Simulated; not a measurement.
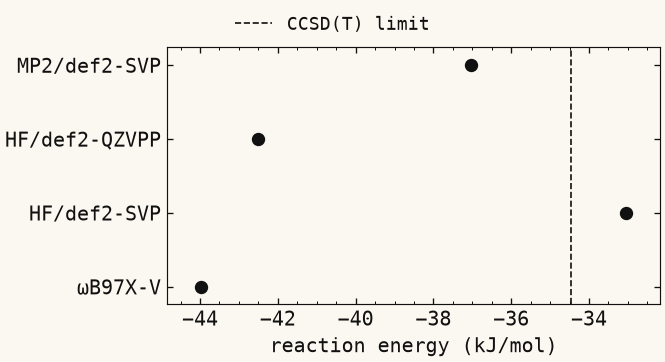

Electronic reaction energy of TiHOF₃ ([OH][Ti]([F])([F])[F]) + HF (F) → TiF₄ ([F][Ti]([F])([F])[F]) + H₂O (O) (SMILES in brackets) at several levels (functionals in def2-TZVPP unless a basis is named), isolated molecules at PBE0-D4 triple-zeta geometries, minima by their frequencies, no zero-point or thermal terms. The line is frozen-core CCSD(T) at the basis limit (MP2 extrapolated from triple and quadruple zeta, plus CCSD(T) less MP2 in a smaller set). The distance of MP2/def2-SVP and HF/def2-SVP to the limit includes basis error.

**What range do the values span, the line included?**

From −44.0 kJ/mol (ωB97X-V) to −33.0 kJ/mol (HF/def2-SVP).

**What do zero-point energy and temperature add?**

Zero-point change 5.8 kJ/mol; at 298.15 K and 1 bar the CCSD(T) limit plus thermal terms gives an enthalpy of reaction of −30.6 and a free energy of −22.1 kJ/mol (harmonic PBE0-D4 modes, ideal gas).

Known limits of this run: no scalar relativity up to krypton; outer-core shells are correlated without core-valence functions, which makes the correlated values less sure.
